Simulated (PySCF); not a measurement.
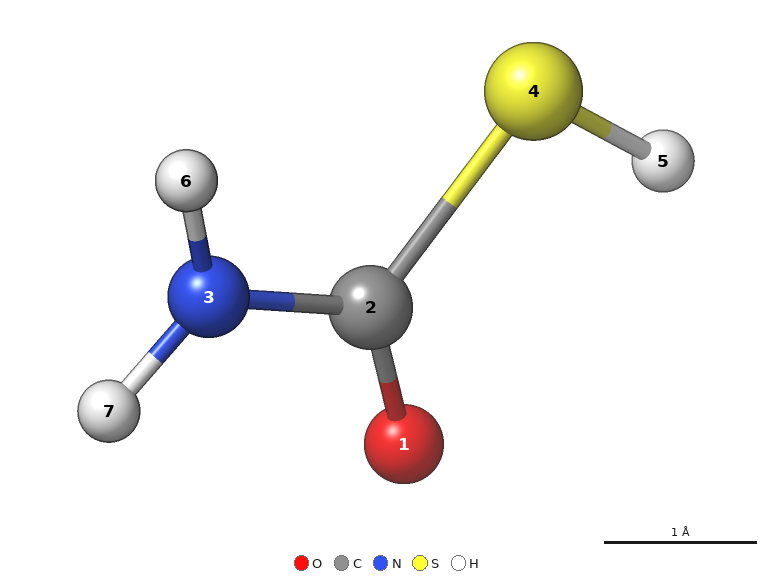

Orthographic view with a scale bar. Computed geometry: PBE0-D4/def2-TZVP optimisation. No frequency run is at hand to confirm it as a minimum.

Give an XYZ file in the frame of the picture: x to the right, y up, z towards the viewer, origin at the mean of the atomic positions.

```xyz
7
CH3NOS
O    0.33  -1.15  -1.01
C    0.11  -0.25  -0.25
N   -0.96  -0.17   0.57
S    1.19   1.19  -0.07
H    2.05   0.72  -0.99
H   -1.11   0.59   1.20
H   -1.62  -0.93   0.55
```

Run time: the PBE0-D4/def2-TZVP relaxation behind this (7 atoms in its input) took 29 s on 4 threads of Arm Neoverse V1. The host was shared with other jobs, which can slow a run.
